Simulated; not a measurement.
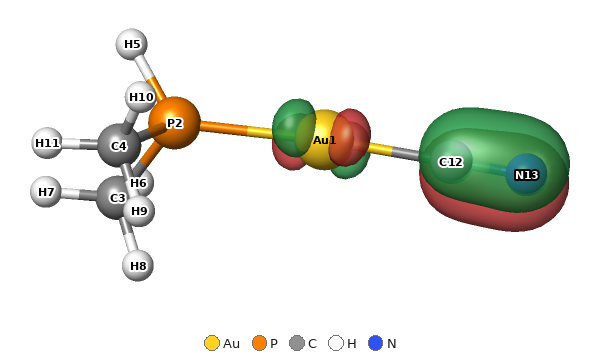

Figure. C3H7AuNP (Au(PMe2H)(CN)). The HOMO−1 at ±0.2 Å⁻³ᐟ² (green and red are the two phases), seen from one side.

Geometry: GFN2-xTB; core potentials replace the inner electrons of Au.

Computed with isolated molecule in a Gaussian basis; Hartree-Fock.

Input

```
crystal:
  periodic: [false, false, false]
  atoms:
    - {symbol: Au, position_ang: [0.364010, -0.546830, -1.916160]}
    - {symbol: P, position_ang: [0.288740, -0.441800, 0.356670]}
    - {symbol: C, position_ang: [0.989760, 1.085750, 1.070970]}
    - {symbol: C, position_ang: [-1.400330, -0.461770, 1.048480]}
    - {symbol: H, position_ang: [0.880490, -1.369460, 1.207880]}
    - {symbol: H, position_ang: [2.056330, 1.125340, 0.852820]}
    - {symbol: H, position_ang: [0.830930, 1.130810, 2.148320]}
    - {symbol: H, position_ang: [0.507030, 1.939300, 0.592710]}
    - {symbol: H, position_ang: [-1.975320, 0.333000, 0.571030]}
    - {symbol: H, position_ang: [-1.870870, -1.416100, 0.814010]}
    - {symbol: H, position_ang: [-1.390520, -0.309720, 2.127620]}
    - {symbol: C, position_ang: [0.357360, -0.537530, -3.861890]}
    - {symbol: N, position_ang: [0.362400, -0.530980, -5.012450]}
basis:
  gaussian:
    orbitals: def2-SVP
hamiltonian:
  xc: hf
accuracy: high
output: {forces: true, orbitals: {seedname: orbitals}}
```

Run with:

```sh
dft run molecule.yaml --threads 1 --pin off --max-ram 3480MiB --events-out events.jsonl --progress --plain --runs-dir runs
```

**What is the character of this orbital?**

By Hirshfeld shares it lies mainly on N13 (about 50 %), C12 (about 35 %) and Au1 (about 15 %); π-bonding across N13–C12. Its energy is −10.90 eV.

Timing: the run behind this (13 atoms in its input) needed 23 s on one thread of Intel Xeon at 2.7 GHz. The host was shared with other jobs. The program was a development build.
